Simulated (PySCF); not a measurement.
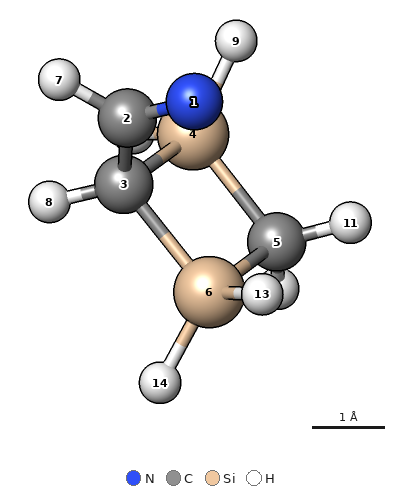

*The structure as given in the input (ball-and-stick view, seen at a tilt; atoms are numbered from 1 in the order of the input).*

## Run report: C$_{3}$H$_{8}$NSi$_{2}$, EPR calculation

System: C$_{3}$H$_{8}$NSi$_{2}$, multiplicity 2, SMILES [N]=CC1[SiH2]C[SiH2]1.
Method: UKS B3LYP, pcH-1 on C H N Si, non-relativistic, mean-field spin-orbit, GIAO (PySCF 2.14.0).

It belongs to a series of runs on one base structure; here: H added to sp C.

Input
```
{"job": {"kind": "epr", "basis": "pcH-1"}, "charge": 0, "multiplicity": 2}
N     -1.484920    -1.488506     1.519916
C     -1.555567    -1.269669     0.319232
C     -0.562398    -0.591795    -0.560823
Si    -0.534144     1.327292    -0.276325
C      1.276689     1.126571     0.309458
Si     1.263564    -0.775479     0.042377
H     -2.459053    -1.570439    -0.237065
H     -0.745914    -0.873760    -1.597513
H     -1.484033     1.784758     0.732267
H     -0.709166     2.062508    -1.532145
H      1.438531     1.423667     1.341815
H      2.007430     1.664509    -0.288168
H      1.402123    -1.588950     1.240843
H      2.146179    -1.231179    -1.036036
```

The first line tells a small driver script what to run in PySCF; the rest is the geometry in Å.

Hardware: 1 CPU thread, shared host.

Command:
```bash
OMP_NUM_THREADS=1 python <driver script> task.json out
```

What the program printed
```
UKS, coarse grid
  cycle   1  E = -752.75470052  |g| = 3.97e-01
  cycle   2  E = -752.68184511  |g| = 5.46e-01
  cycle   3  E = -752.82942103  |g| = 9.00e-02
  cycle   4  E = -752.83145960  |g| = 5.89e-02
  cycle   5  E = -752.83305703  |g| = 1.36e-02
  cycle   6  E = -752.83317155  |g| = 4.39e-03
  cycle   7  E = -752.83319319  |g| = 1.78e-03
  cycle   8  E = -752.83319897  |g| = 9.63e-04
UKS, final grid
  cycle   1  E = -752.83318609  |g| = 1.05e-03
  cycle   2  E = -752.83318593  |g| = 1.47e-03
  cycle   3  E = -752.83318702  |g| = 3.21e-04
  cycle   4  E = -752.83318711  |g| = 2.04e-04
  cycle   5  E = -752.83318720  |g| = 1.07e-04
  cycle   6  E = -752.83318720  |g| = 1.09e-05
E = -752.83318720 Eh   <S^2> = 0.7584 (exact 0.7500)
g shifts (ppm)      1          2          3
  rmc          -206       -206       -206
  gc             47         -4         26
  oz_so        -286        226       2912
  total        -445         16       2732
hyperfine (MHz)  atom isotope    a_iso     a_fc   dipolar eigenvalues
    0   14N      22.16      22.19    -45.28    -35.47     80.76
    1   13C     -65.69     -65.70    -16.31     -0.48     16.80
    2   13C      97.13      97.17     -9.62     -8.74     18.36
    3  29Si      12.32      12.34     -0.76     -0.11      0.88
    4   13C       2.65       2.64     -0.49     -0.36      0.85
    5  29Si       5.84       5.84     -1.24      0.24      1.01
    6    1H     265.69     265.70     -5.78     -3.13      8.91
    7    1H      -4.93      -4.92     -5.60     -2.06      7.66
    8    1H      -0.02      -0.02     -1.76     -1.76      3.52
    9    1H      -0.90      -0.90     -0.81     -0.71      1.52
   10    1H       1.31       1.31     -1.23     -0.98      2.21
   11    1H       0.64       0.64     -0.76     -0.61      1.37
   12    1H       1.50       1.50     -3.52     -2.86      6.38
   13    1H      -1.34      -1.35     -1.10     -0.75      1.85
```

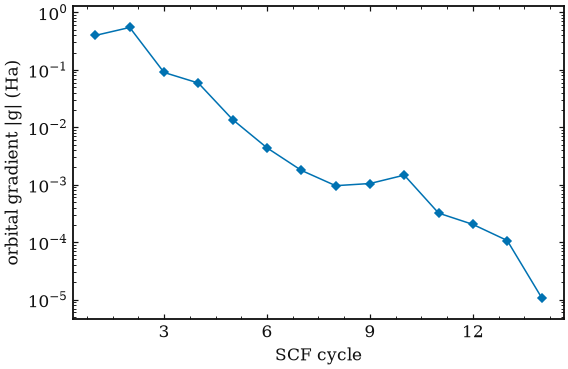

*Convergence of the self-consistent field: orbital gradient |g| against the SCF cycle.*

All cycles printed in the log are drawn one after another.

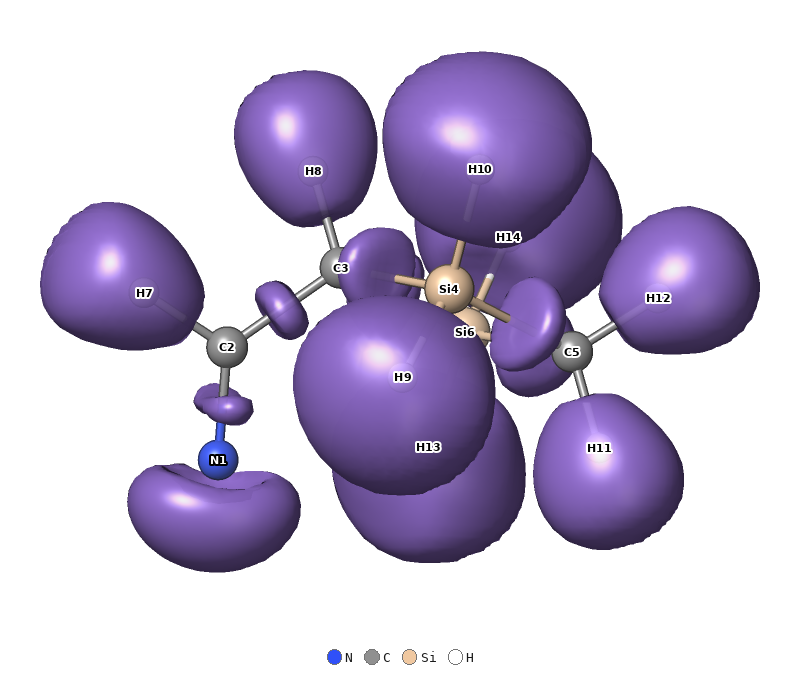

*Isosurface of the ELF at 0.85 (purple), seen from the side. Core shells and regions of very low density are left out.*

Values along some short contacts: C–N (1.22 Å): the ELF peaks at about 0.95 between the atoms; a multiple bond by its length, whose ELF region spreads away from the axis. C–C (1.49 Å): the ELF peaks at about 0.95 between the atoms, which marks a covalent bond.

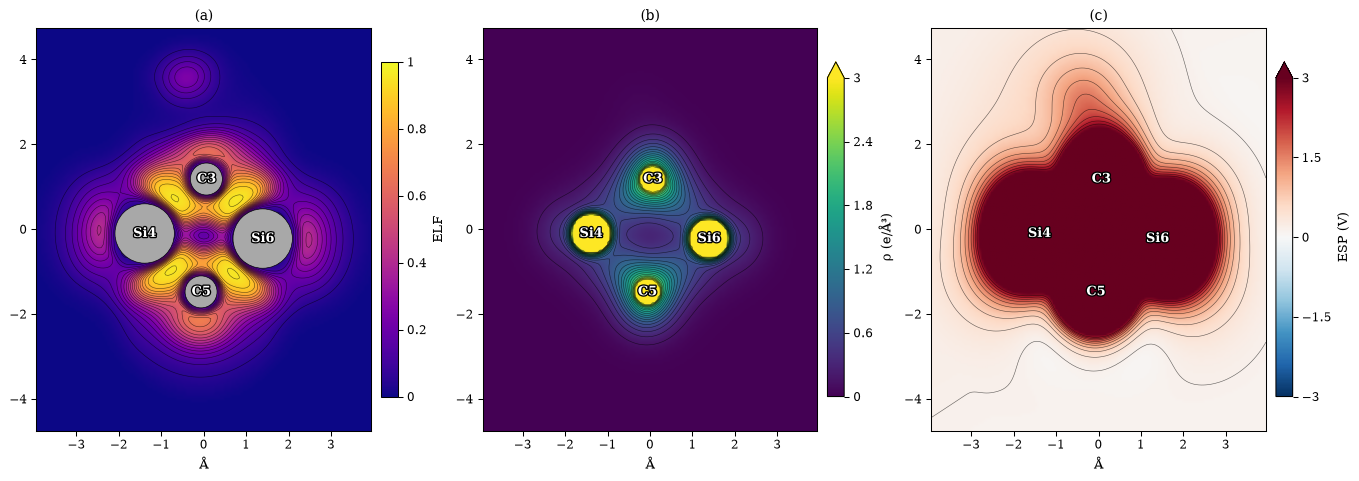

*(a) electron localisation function; (b) electron density; (c) electrostatic potential on the plane of atoms Si4, C3 and Si6. Grey discs, where drawn, cover atomic cores.*

The section cuts through C and Si sites. C–Si (1.91 Å): ρ is about 0.89 e/Å³ halfway; the ELF peaks at about 0.95 between the atoms (localised, shared-pair bonding). The potential has no marked negative region in this plane.

Summary

```csv
quantity,value
outcome,converged
total energy,−752.833187 hartree
⟨S²⟩,0.758
isotropic g,2.0031
wall time,52 s
peak memory,0.91 GiB
```

Hardware used: one thread of Intel Xeon Platinum 8581C. The machine was shared with other jobs.
